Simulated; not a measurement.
# Structure: 2H-WSeTe bilayer, like faces together

2H-WSeTe bilayer, like faces together; a = 3.396 Å in the plane. This is the relaxed structure, by PBE with D3(BJ) dispersion.

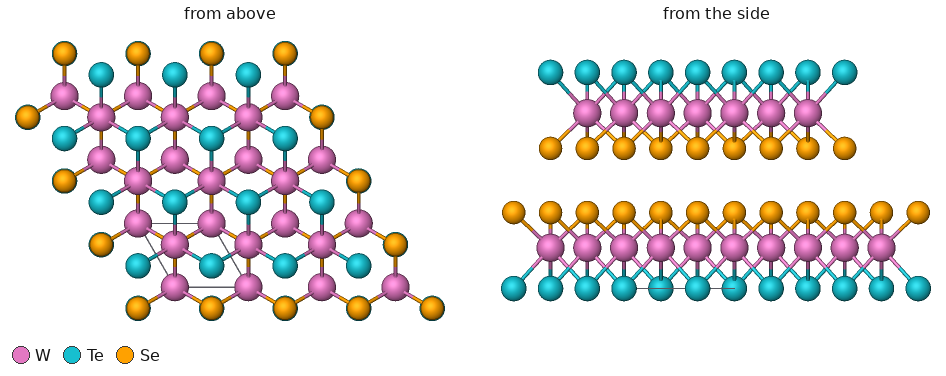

Two layers lie on one another. The gap between them, from the highest nuclei of one to the lowest of the next, measures 2.96 Å, and no bonds cross it. The closest atoms on its two sides are 3.55 Å apart. Each W has three Se and three Te neighbours, 2.55–2.72 Å away, at the corners of a distorted trigonal prism. Seen from above, the lower neighbours of W hide right under the upper ones, as in any trigonal prism that stands upright.

Run time: 1.9 min on 4 threads of Intel Xeon Platinum 8559C (Emerald Rapids), shared host (cell relaxation, PBE-D3(BJ), TeWSe, 6 atoms, k-mesh 12×12×1, cutoff 420 eV).
